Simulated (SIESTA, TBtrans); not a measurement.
# 7 layers of VN(001) between V(100) leads (relaxed at zero bias, lead layers held): electron transport

Aim: how much does the transmission of 7 layers of VN(001) between V(100) leads (relaxed at zero bias, lead layers held) hang on the level of theory, and what does each level cost? The current runs along the third cell vector; the first and last atoms are layers of the leads.

Program: SIESTA 5.4.2 and TBtrans 5.4.2. Level of theory: PBE, numerical atomic orbitals (DZP), PseudoDojo norm-conserving files converted to PSML; other levels are named step by step, in the first sound run; inputs show where later runs differ. Results are calculated unless marked as measured.

### Step 1. The starting structure

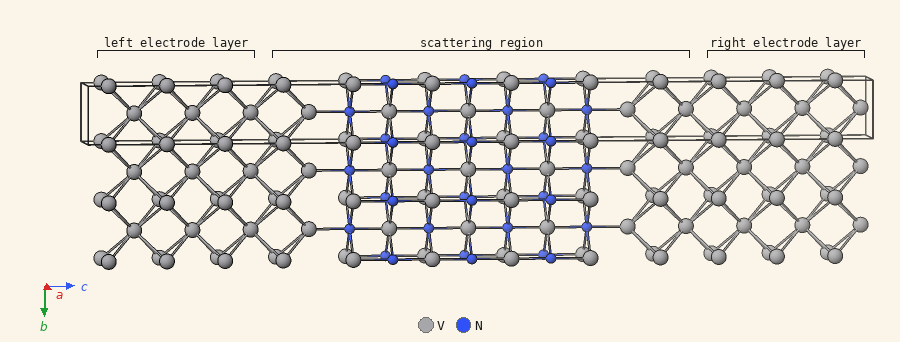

The cell as given, from the side, with the c axis across the page (vanadium grey, nitrogen blue). 1×3×1 cells are drawn. Some periodic images of atoms are drawn too.

The cell holds 31 atoms: 24 V and 7 N. Cell: a = 2.990 Å, b = 2.990 Å, c = 40.300 Å, α = 90.0°, β = 90.0°, γ = 90.0°. Regions: left electrode layer, 6 atoms (6 V); scattering region, 19 atoms (12 V and 7 N); right electrode layer, 6 atoms (6 V). The structure's axis is c.

### Step 2. Relaxation with the leads held

Contact distances set the coupling to the leads, so they are relaxed before any transport step; the lead layers are held so that they stay copies of the electrode cell.

Input file RELAX.fdf:

```
SystemLabel RELAX
NumberOfAtoms 31
NumberOfSpecies 2
%block ChemicalSpeciesLabel
  1 23 V
  2 7 N
%endblock ChemicalSpeciesLabel
LatticeConstant 1.0 Ang
%block LatticeVectors
  2.990000 0.000000 0.000000
  0.000000 2.990000 0.000000
  0.000000 0.000000 40.300000
%endblock LatticeVectors
AtomicCoordinatesFormat Ang
%block AtomicCoordinatesAndAtomicSpecies
  0.000000 0.000000 0.747500 1
  1.495000 1.495000 2.242500 1
  0.000000 0.000000 3.737500 1
  1.495000 1.495000 5.232500 1
  0.000000 0.000000 6.727500 1
  1.495000 1.495000 8.222500 1
  0.000000 0.000000 9.717500 1
  1.495000 1.495000 11.212500 1
  1.495000 1.495000 13.312500 2
  0.000000 0.000000 13.312500 1
  0.000000 0.000000 15.342500 2
  1.495000 1.495000 15.342500 1
  1.495000 1.495000 17.372500 2
  0.000000 0.000000 17.372500 1
  0.000000 0.000000 19.402500 2
  1.495000 1.495000 19.402500 1
  1.495000 1.495000 21.432500 2
  0.000000 0.000000 21.432500 1
  0.000000 0.000000 23.462500 2
  1.495000 1.495000 23.462500 1
  1.495000 1.495000 25.492500 2
  0.000000 0.000000 25.492500 1
  1.495000 1.495000 27.592500 1
  0.000000 0.000000 29.087500 1
  1.495000 1.495000 30.582500 1
  0.000000 0.000000 32.077500 1
  1.495000 1.495000 33.572500 1
  0.000000 0.000000 35.067500 1
  1.495000 1.495000 36.562500 1
  0.000000 0.000000 38.057500 1
  1.495000 1.495000 39.552500 1
%endblock AtomicCoordinatesAndAtomicSpecies
XC.Functional GGA
XC.Authors PBE
PAO.BasisSize DZP
PAO.EnergyShift 0.01 Ry
PAO.SplitNorm 0.15
Mesh.Cutoff 200 Ry
ElectronicTemperature 1200 K
Spin non-polarized
MaxSCFIterations 100
SCF.MustConverge false
SCF.DM.Tolerance 0.001
SCF.H.Tolerance 0.01 eV
SCF.Mixer.Method Pulay
SCF.Mixer.Weight 0.1
SCF.Mixer.History 8
WriteMullikenPop 1
%block kgrid.MonkhorstPack
  4 0 0 0.0
  0 4 0 0.0
  0 0 1 0.0
%endblock kgrid.MonkhorstPack
Diag.ParallelOverK true
MD.TypeOfRun Broyden
MD.Steps 14
MD.MaxForceTol 0.1 eV/Ang
MD.MaxDispl 0.15 Ang
Geometry.Must.Converge false
WriteForces true
WriteMDXmol true
%block Geometry.Constraints
  atom [1 -- 6]
  atom [26 -- 31]
%endblock Geometry.Constraints
```

Run with:

```console
$ OMP_NUM_THREADS=1 mpirun -n 4 siesta RELAX.fdf > relax.out
```

The log of the run:

```text
[set-up: chosen lines alone; mixer, timer, moment and ruler lines and repeats of a warning are left out throughout]
                           *  WELCOME TO SIESTA  *
reinit: Reading from file RELAX.fdf
reinit: System Label: RELAX
Semicore shell(s) with  8 electrons included in the valence for V
%block PAO.Basis                 # Define Basis set
# WARNING: This information might be incomplete!
V                     5                    # Species label, number of l-shells
 n=3   0   1                         # n, l, Nzeta
   2.705
   1.000
 n=4   0   2                         # n, l, Nzeta
   7.341      5.463
   1.000      1.000
 n=3   1   1                         # n, l, Nzeta
   3.021
   1.000
 n=4   1   1                         # n, l, Nzeta
   7.341
   1.000
 n=3   2   2                         # n, l, Nzeta
   4.839      3.154
   1.000      1.000
N                     2                    # Species label, number of l-shells
 n=2   0   2                         # n, l, Nzeta
   3.944      2.617
   1.000      1.000
 n=2   1   2 P   1                   # n, l, Nzeta, Polarization, NzetaPol
   4.781      3.167
   1.000      1.000
%endblock PAO.Basis
siesta: System type = bulk
initatomlists: Number of atoms, orbitals, and projectors:     31   547   488
redata: Spin configuration                          = none
redata: Mesh Cutoff                                 =   200.0000 Ry
redata: Max. number of SCF Iter                     =      100
Total number of electrons:   347.000000
siesta: k-grid: Number of k-points = 11
  [ 1 -- 6 ]
  [ 26 -- 31 ]
                        Begin Broyden opt. move =      0
Attempting to read DM from file... Failed...
InitMesh: MESH = 30 x 30 x 360 = 324000
InitMesh: Mesh cutoff (required, used) =   200.000   220.545 Ry
[...]
iscf     Eharris(eV)        E_KS(eV)     FreeEng(eV)     dDmax    Ef(eV) dHmax(eV)
   scf:    1   -38252.724021   -46274.689595   -46275.316415  1.765201 -4.432783594.017282
   scf:    2  3347964.137198  1041841.981363  1041841.812016185.156457-19.684005**********
   scf:    3  -341609.513138    -8095.662575    -8096.773811184.963043 -4.751352**********
   scf:    4   -32061.434028   -21354.266243   -21355.946455  0.912416 -4.778584**********
   scf:    5   -55921.472093   -49426.183296   -49427.357059  1.500256 -4.778973292.035154
   scf:    6   -33058.019518   -45560.368463   -45561.028907  0.898090 -4.960172629.085723
   scf:    7   -45021.136360   -45318.192144   -45318.845386  0.078526 -4.980639647.620788
   scf:    8   -50453.261686   -48212.886605   -48213.573061  0.294912 -5.070913410.012172
   scf:    9   -27751.225045   -44819.407180   -44821.291675  0.910574 -5.661916693.911308
   scf:   10   -29154.480874   -46195.336242   -46196.067939  1.087553 -5.301470580.926276
   scf:   11   -51298.378641   -49975.062416   -49976.098202  0.476142 -5.435354130.984170
   scf:   12   -50149.308795   -50165.015341   -50166.261855  0.244709 -5.547283 12.316110
[... 489 or more further cycles, with the geometry moves between them ...]
   scf:   24   -50173.522737   -50173.523066   -50174.845253  0.000248 -5.964814  0.079876
   scf:   25   -50173.521652   -50173.522724   -50174.844850  0.000532 -5.964839  0.149444
   scf:   26   -50173.523159   -50173.523216   -50174.845370  0.000337 -5.964845  0.020871
   scf:   27   -50173.523248   -50173.523240   -50174.845375  0.000119 -5.964893  0.017856
   scf:   28   -50173.522995   -50173.523137   -50174.845371  0.000291 -5.964990  0.051761
   scf:   29   -50173.523290   -50173.523246   -50174.845378  0.000246 -5.965012  0.030868
   scf:   30   -50173.522602   -50173.523123   -50174.845075  0.000525 -5.964982  0.169229
   scf:   31   -50173.522781   -50173.523166   -50174.845330  0.000494 -5.964968  0.085277
   scf:   32   -50173.523246   -50173.523244   -50174.845393  0.000191 -5.964972  0.017513
   scf:   33   -50173.523207   -50173.523233   -50174.845395  0.000118 -5.965025  0.017561
   scf:   34   -50173.523244   -50173.523245   -50174.845399  0.000061 -5.965025  0.018504
   scf:   35   -50173.523245   -50173.523247   -50174.845402  0.000060 -5.965033  0.005850
SCF Convergence by DM+H criterion
max |DM_out - DM_in|         :     0.0000595936
max |H_out - H_in|      (eV) :     0.0058504697
SCF cycle converged after 35 iterations
[...]
siesta: E_KS(eV) =           -50173.5232
[...]
Max    0.078560    constrained
[...]
outcoor: Relaxed atomic coordinates (Ang):
[...]
siesta: Final energy (eV):
siesta:  Band Struct. =  -11219.201779
siesta:       Kinetic =   21249.513262
siesta:       Hartree =    9752.350962
siesta:         Edftu =       0.000000
siesta:       Eso     =       0.000000
siesta:    Ext. field =       0.000000
siesta:         Exch. =   -7549.146503
siesta:         Corr. =    -507.400554
siesta:     Bulk bias =       0.000000
siesta:   Exch.-corr. =   -8056.547057
siesta:  Ion-electron =  -43783.951412
siesta:       Ion-ion =  -29334.889002
siesta:       Ekinion =       0.000000
siesta: D3 dispersion =       0.000000
siesta:         Total =  -50173.523247
siesta:         Fermi =      -5.965033
siesta: Atomic forces (eV/Ang):
siesta:      1   -0.000000    0.000000   -0.006176
siesta:      2    0.000000    0.000000    0.010906
siesta:      3    0.000000   -0.000000   -0.041232
siesta:      4   -0.000000    0.000000    0.060318
siesta:      5    0.000000    0.000000    0.070095
siesta:      6   -0.000000   -0.000000    0.470756
siesta:      7   -0.000000    0.000000   -0.066860
siesta:      8   -0.000001   -0.000000   -0.056178
siesta:      9   -0.000000    0.000000   -0.065634
siesta:     10   -0.000000   -0.000000   -0.049346
siesta:     11    0.000000   -0.000000   -0.025464
siesta:     12    0.000000    0.000001   -0.039810
siesta:     13    0.000000   -0.000000   -0.014246
siesta:     14   -0.000000   -0.000001    0.053828
siesta:     15    0.000000    0.000000    0.000041
siesta:     16    0.000000   -0.000000   -0.005760
siesta:     17   -0.000000   -0.000000    0.000072
siesta:     18    0.000000    0.000000   -0.041328
siesta:     19    0.000000   -0.000000    0.022805
siesta:     20   -0.000000   -0.000000    0.040998
siesta:     21   -0.000000    0.000000    0.078560
siesta:     22    0.000000    0.000000    0.053613
siesta:     23    0.000000   -0.000001    0.003096
siesta:     24    0.000000    0.000000    0.039820
siesta:     25    0.000000   -0.000000    0.014000
siesta:     26   -0.000000    0.000000   -0.301304
siesta:     27    0.000000    0.000000   -0.117255
siesta:     28    0.000000    0.000000    0.010157
siesta:     29    0.000000   -0.000000   -0.017719
siesta:     30   -0.000000   -0.000000    0.017003
siesta:     31    0.000000    0.000000   -0.002002
siesta: ----------------------------------------
siesta:    Tot   -0.000000   -0.000000    0.095756
[...]
WARNING: BASIS_ENTHALPY and BASIS_HARRIS_ENTHALPY files are deprecated. They will be removed in future releases.
[...]
Mulliken Atomic Populations:
Atom #   charge [q] valence [e]  Species
     1    -0.000375   13.000375  V
     2    -0.000200   13.000200  V
     3     0.001142   12.998858  V
     4    -0.000566   13.000566  V
     5    -0.007146   13.007146  V
     6     0.011604   12.988396  V
     7    -0.019701   13.019701  V
     8     0.195791   12.804209  V
     9    -0.852257    5.852257  N
    10     0.666522   12.333478  V
    11    -0.822129    5.822129  N
    12     0.828430   12.171570  V
    13    -0.834402    5.834402  N
    14     0.841606   12.158394  V
    15    -0.842902    5.842902  N
    16     0.821454   12.178546  V
    17    -0.831452    5.831452  N
    18     0.842415   12.157585  V
    19    -0.819203    5.819203  N
    20     0.827882   12.172118  V
    21    -0.853149    5.853149  N
    22     0.665398   12.334602  V
    23     0.201014   12.798986  V
    24    -0.028224   13.028224  V
    25     0.012057   12.987943  V
    26    -0.003390   13.003390  V
    27    -0.001085   13.001085  V
    28    -0.000212   13.000212  V
    29    -0.000124   13.000124  V
    30    -0.000111   13.000111  V
    31     0.001314   12.998686  V
--------------------
 Total    -0.000000
[...]
Job completed
Job completed
```

It took 26 min on 4 MPI ranks of Arm Neoverse V2, shared host; peak memory 1.2 GiB.

Step by step:

```tsv
step	energy less that of the first step (eV)
1	0.0000
2	-0.1390
3	-0.3103
4	-0.3135
5	-0.3928
6	-0.3957
7	-0.4029
```

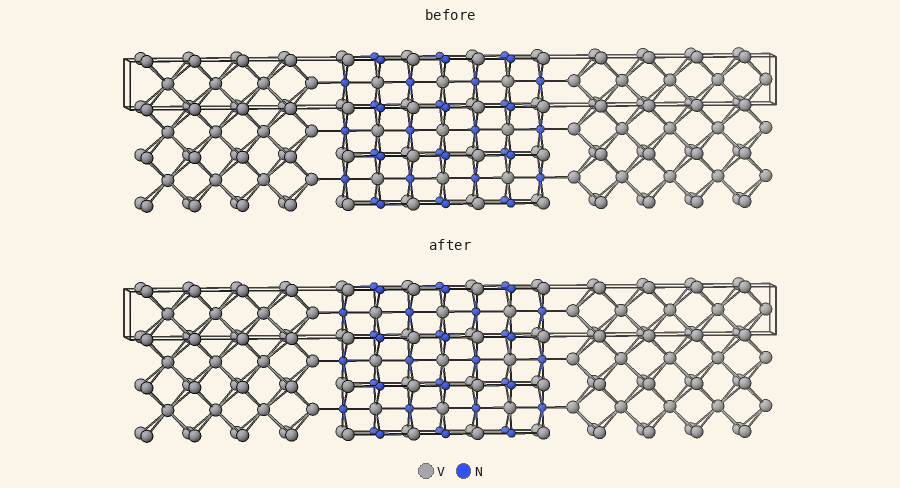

Before and after, at one scale.

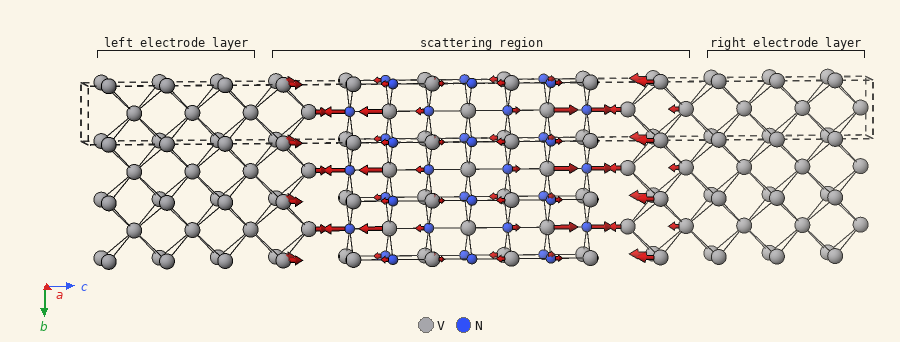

Displacements in the relaxation, exaggerated; the longest in the cell stands for 0.13 Å. 1×3×1 cells are drawn. Some periodic images of atoms are drawn too.

The atoms that moved most (Å):

```tsv
atom	dx	dy	dz	length
V20	0.000	0.000	0.127	0.127
V12	0.000	0.000	-0.124	0.124
N9	0.000	0.000	-0.119	0.119
N21	0.000	0.000	0.115	0.115
V24	0.000	0.000	-0.092	0.092
V23	0.000	0.000	-0.071	0.071
V7	0.000	0.000	0.068	0.068
V8	0.000	0.000	0.067	0.067
```

Final coordinates:

```cif
data_structure
_symmetry_space_group_name_H-M 'P 1'
_symmetry_Int_Tables_number 1
_cell_length_a 2.9900
_cell_length_b 2.9900
_cell_length_c 40.3000
_cell_angle_alpha 90.000
_cell_angle_beta 90.000
_cell_angle_gamma 90.000
_cell_volume 360.29
loop_
_atom_site_label
_atom_site_type_symbol
_atom_site_fract_x
_atom_site_fract_y
_atom_site_fract_z
_atom_site_occupancy
V1 V 0.00000 0.00000 0.01855 1
V2 V 0.50000 0.50000 0.05565 1
V3 V 0.00000 0.00000 0.09274 1
V4 V 0.50000 0.50000 0.12984 1
V5 V 0.00000 0.00000 0.16694 1
V6 V 0.50000 0.50000 0.20403 1
V7 V 0.00000 0.00000 0.24281 1
V8 V 0.50000 0.50000 0.27989 1
N9 N 0.50000 0.50000 0.32738 1
V10 V 0.00000 0.00000 0.33013 1
N11 N 0.00000 0.00000 0.37969 1
V12 V 0.50000 0.50000 0.37763 1
N13 N 0.50000 0.50000 0.42987 1
V14 V 0.00000 0.00000 0.43186 1
N15 N 0.00000 0.00000 0.48130 1
V16 V 0.50000 0.50000 0.48133 1
N17 N 0.50000 0.50000 0.53295 1
V18 V 0.00000 0.00000 0.53068 1
N19 N 0.00000 0.00000 0.58316 1
V20 V 0.50000 0.50000 0.58534 1
N21 N 0.50000 0.50000 0.63542 1
V22 V 0.00000 0.00000 0.63283 1
V23 V 0.50000 0.50000 0.68290 1
V24 V 0.00000 0.00000 0.71949 1
V25 V 0.50000 0.50000 0.75741 1
V26 V 0.00000 0.00000 0.79597 1
V27 V 0.50000 0.50000 0.83306 1
V28 V 0.00000 0.00000 0.87016 1
V29 V 0.50000 0.50000 0.90726 1
V30 V 0.00000 0.00000 0.94435 1
V31 V 0.50000 0.50000 0.98145 1
```

Numbers from this step:

* free energy: -50174.8454 eV
* Fermi energy: -5.965 eV
* orbitals: 547
* largest force component on a free atom: 0.07856 eV/Å
* geometry steps: 8

The path lists 7 of the run's 8 geometries; the energy of the last one is missing from the table. From the first geometry to the last the energy changes by -0.408 eV.

### Step 3. Bulk run of the lead

This step: PBE, numerical atomic orbitals (DZP), PseudoDojo norm-conserving files converted to PSML; periodic bulk run (SIESTA 5.4.2).

System of this step: principal layer of the lead. The cell holds 6 atoms: 6 V. Its edges and angles: a = 2.990 Å, b = 2.990 Å, c = 8.970 Å, α = 90.0°, β = 90.0°, γ = 90.0°. The structure's axis is c.

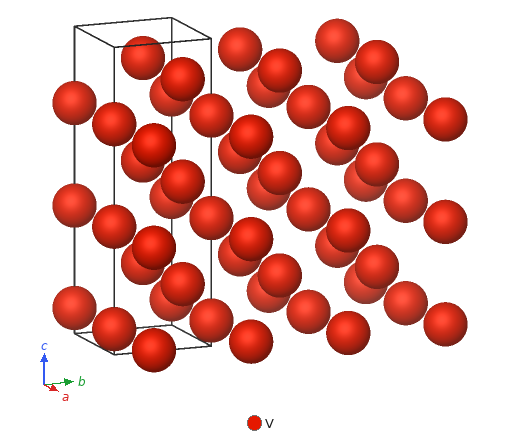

The cell of this step (vanadium red). 2×3×1 cells are drawn. Some periodic images of atoms are drawn too.

First the electrode alone: a periodic run of one principal layer, saved for the self-energies. Its Fermi level is the reference for all that follows.

Input file ELEC.fdf:

```
SystemLabel ELEC
NumberOfAtoms 6
NumberOfSpecies 2
%block ChemicalSpeciesLabel
  1 23 V
  2 7 N
%endblock ChemicalSpeciesLabel
LatticeConstant 1.0 Ang
%block LatticeVectors
  2.990000 0.000000 0.000000
  0.000000 2.990000 0.000000
  0.000000 0.000000 8.970000
%endblock LatticeVectors
AtomicCoordinatesFormat Ang
%block AtomicCoordinatesAndAtomicSpecies
  0.000000 0.000000 0.747500 1
  1.495000 1.495000 2.242500 1
  0.000000 0.000000 3.737500 1
  1.495000 1.495000 5.232500 1
  0.000000 0.000000 6.727500 1
  1.495000 1.495000 8.222500 1
%endblock AtomicCoordinatesAndAtomicSpecies
XC.Functional GGA
XC.Authors PBE
PAO.BasisSize DZP
PAO.EnergyShift 0.01 Ry
PAO.SplitNorm 0.15
Mesh.Cutoff 300 Ry
ElectronicTemperature 300 K
Spin non-polarized
MaxSCFIterations 200
SCF.MustConverge true
SCF.DM.Tolerance 0.0001
SCF.H.Tolerance 0.001 eV
SCF.Mixer.Method Pulay
SCF.Mixer.Weight 0.05
SCF.Mixer.History 10
WriteMullikenPop 1
%block kgrid.MonkhorstPack
  10 0 0 0.0
  0 10 0 0.0
  0 0 12 0.0
%endblock kgrid.MonkhorstPack
Diag.ParallelOverK true
TS.HS.Save true
TS.DE.Save true
```

Run with:

```console
$ OMP_NUM_THREADS=1 mpirun -n 4 siesta ELEC.fdf > periodic.lead.out
```

The log of the run:

```text
[set-up: chosen lines alone; mixer, timer, moment and ruler lines and repeats of a warning are left out throughout]
                           *  WELCOME TO SIESTA  *
reinit: Reading from file ELEC.fdf
reinit: System Label: ELEC
Semicore shell(s) with  8 electrons included in the valence for V
%block PAO.Basis                 # Define Basis set
# WARNING: This information might be incomplete!
V                     5                    # Species label, number of l-shells
 n=3   0   1                         # n, l, Nzeta
   2.705
   1.000
 n=4   0   2                         # n, l, Nzeta
   7.341      5.463
   1.000      1.000
 n=3   1   1                         # n, l, Nzeta
   3.021
   1.000
 n=4   1   1                         # n, l, Nzeta
   7.341
   1.000
 n=3   2   2                         # n, l, Nzeta
   4.839      3.154
   1.000      1.000
N                     2                    # Species label, number of l-shells
 n=2   0   2                         # n, l, Nzeta
   3.944      2.617
   1.000      1.000
 n=2   1   2 P   1                   # n, l, Nzeta, Polarization, NzetaPol
   4.781      3.167
   1.000      1.000
%endblock PAO.Basis
siesta: System type = bulk
initatomlists: Number of atoms, orbitals, and projectors:      6   114   108
redata: Spin configuration                          = none
redata: Mesh Cutoff                                 =   300.0000 Ry
redata: Max. number of SCF Iter                     =      200
Total number of electrons:    78.000000
siesta: k-grid: Number of k-points = 660
Attempting to read DM from file... Failed...
InitMesh: MESH = 32 x 32 x 96 = 98304
InitMesh: Mesh cutoff (required, used) =   300.000   316.563 Ry
[...]
iscf     Eharris(eV)        E_KS(eV)     FreeEng(eV)     dDmax    Ef(eV) dHmax(eV)
   scf:    1   -11959.954222   -12036.269662   -12036.288496  1.303926 -5.269869  7.594590
   scf:    2   -12040.574528   -12038.461755   -12038.480502  0.026254 -5.426381  6.708131
   scf:    3   -12049.135493   -12046.202257   -12046.229291  0.187961 -6.685976  0.128820
   scf:    4   -12046.207005   -12046.207842   -12046.234335  0.006885 -6.641544  0.111483
   scf:    5   -12046.210424   -12046.209485   -12046.236016  0.011800 -6.669120  0.005116
   scf:    6   -12046.209677   -12046.209600   -12046.236062  0.001304 -6.667695  0.010356
   scf:    7   -12046.209608   -12046.209605   -12046.236071  0.000465 -6.670993  0.002516
   scf:    8   -12046.209602   -12046.209604   -12046.236072  0.000035 -6.671346  0.001401
mix: Pulay -- inversion failed, > SVD [rank/size] 4 / 7
   scf:    9   -12046.209603   -12046.209603   -12046.236072  0.000049 -6.671065  0.001923
   scf:   10   -12046.209603   -12046.209603   -12046.236072  0.000007 -6.671035  0.001965
   scf:   11   -12046.209603   -12046.209603   -12046.236072  0.000003 -6.671062  0.001868
   scf:   12   -12046.209600   -12046.209601   -12046.236072  0.000052 -6.671508  0.000572
SCF Convergence by DM+H criterion
max |DM_out - DM_in|         :     0.0000518084
max |H_out - H_in|      (eV) :     0.0005715365
SCF cycle converged after 12 iterations
[...]
siesta: E_KS(eV) =           -12046.2096
[...]
Max    0.000007    constrained
[...]
siesta: Final energy (eV):
siesta:  Band Struct. =   -2677.861372
siesta:       Kinetic =    4985.190293
siesta:       Hartree =    2337.886066
siesta:         Edftu =       0.000000
siesta:       Eso     =       0.000000
siesta:    Ext. field =       0.000000
siesta:         Exch. =   -1753.594411
siesta:         Corr. =    -116.062084
siesta:     Bulk bias =       0.000000
siesta:   Exch.-corr. =   -1869.656495
siesta:  Ion-electron =  -10451.709606
siesta:       Ion-ion =   -7047.919859
siesta:       Ekinion =       0.000000
siesta: D3 dispersion =       0.000000
siesta:         Total =  -12046.209601
siesta:         Fermi =      -6.671508
[...]
WARNING: BASIS_ENTHALPY and BASIS_HARRIS_ENTHALPY files are deprecated. They will be removed in future releases.
[...]
Mulliken Atomic Populations:
Atom #   charge [q] valence [e]  Species
     1    -0.000000   13.000000  V
     2    -0.000001   13.000001  V
     3    -0.000000   13.000000  V
     4     0.000000   13.000000  V
     5     0.000001   12.999999  V
     6     0.000000   13.000000  V
--------------------
 Total     0.000000
[...]
Job completed
Job completed
```

Wall time 28 s (4 MPI ranks); peak memory 0.75 GiB.

Numbers from this step:

```
free energy                                    : -12046.2361 eV
Fermi energy                                   : -6.672 eV
orbitals                                       : 114
largest coupling past the next principal layer : 0 eV
```

SIESTA lists orbital radii in bohr. The longest on the lead's atoms, 7.34 bohr, is 3.88 Å, so two such orbitals overlap up to 7.77 Å; the nearest atoms of layers two apart are 10.68 Å apart. The projectors of the pseudopotentials let the Hamiltonian reach a little farther than the overlap.

The open system couples each principal layer to its neighbours alone. The stored Hamiltonian has no element past the next layer.

[end of part 1 of 3]

[Logs are printed without paths, hosts, clocks, repeated set-up lines and the standing remarks that a program may print on its own settings, such as how far it seeks lower states.]

[Hosts, paths, dates, database ids (printed as entryN), source tags and the programs' standing remarks are cut or masked in the printed files.]

[The hand estimate by Mott's formula is printed only where it lies within 25 % of the full integral.]
